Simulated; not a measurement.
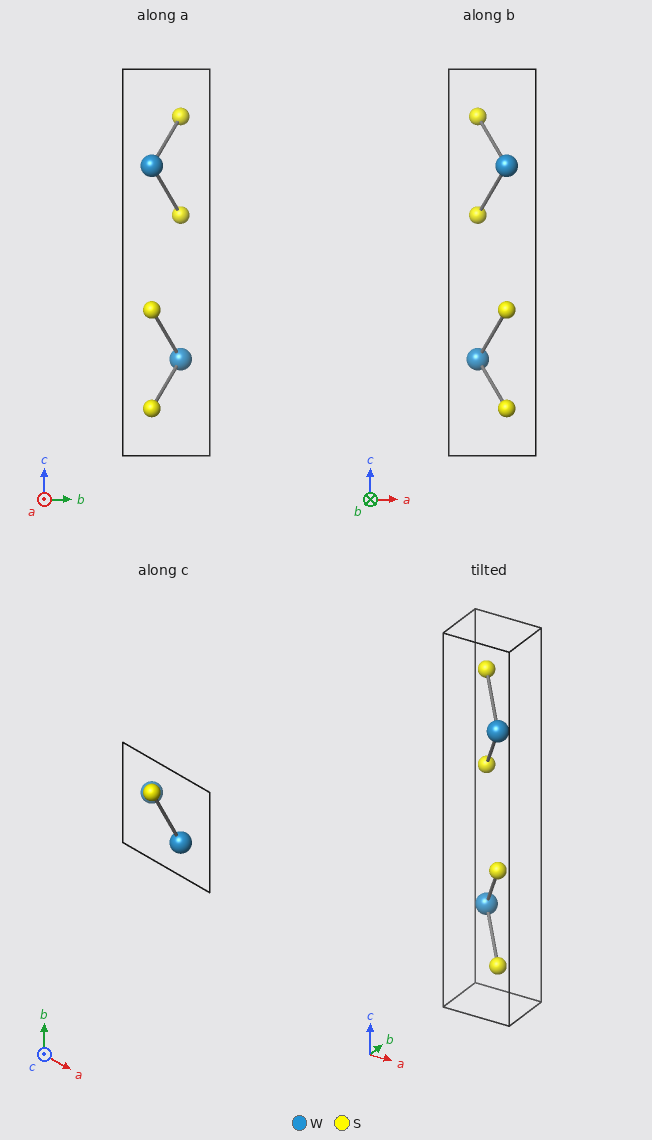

Drawn in the ball-and-stick manner and seen along the a axis, along the b axis, along the c axis and slightly off an axis. The conventional unit cell is outlined; an atom on or near a face, edge or corner is repeated at each equivalent position.

Lattice parameters: a = 3.1699 Å, b = 3.1699 Å, c = 12.2412 Å, α = 90.000°, β = 90.000°, γ = 120.000°.

Question: Reconstruct the structure as a CIF with its space group and independent sites, with free fractional coordinates to two decimals.

Answer:
```cif
data_structure
_symmetry_space_group_name_H-M 'P 63/m m c'
_symmetry_Int_Tables_number 194
_cell_length_a 3.1699
_cell_length_b 3.1699
_cell_length_c 12.2412
_cell_angle_alpha 90.000
_cell_angle_beta 90.000
_cell_angle_gamma 120.000
_cell_volume 106.53
loop_
_atom_site_label
_atom_site_type_symbol
_atom_site_symmetry_multiplicity
_atom_site_Wyckoff_symbol
_atom_site_fract_x
_atom_site_fract_y
_atom_site_fract_z
_atom_site_occupancy
W1 W 2 c 0.3333 0.6667 0.25 1
S1 S 4 f 0.6667 0.3333 0.38 1
```

Provenance: a structure type filled with these elements by a generator (whether the compound takes this form wasn't checked). The cell was then strained or its atoms displaced on purpose. It was run through an electronic-structure code as a DFT input.

Cost: the run behind this (6 atoms in its input) needed 47 s on one NVIDIA H100 GPU, with 2 threads of AMD EPYC 7R13 (Zen 3). The host was shared with other jobs. The program was a development build.
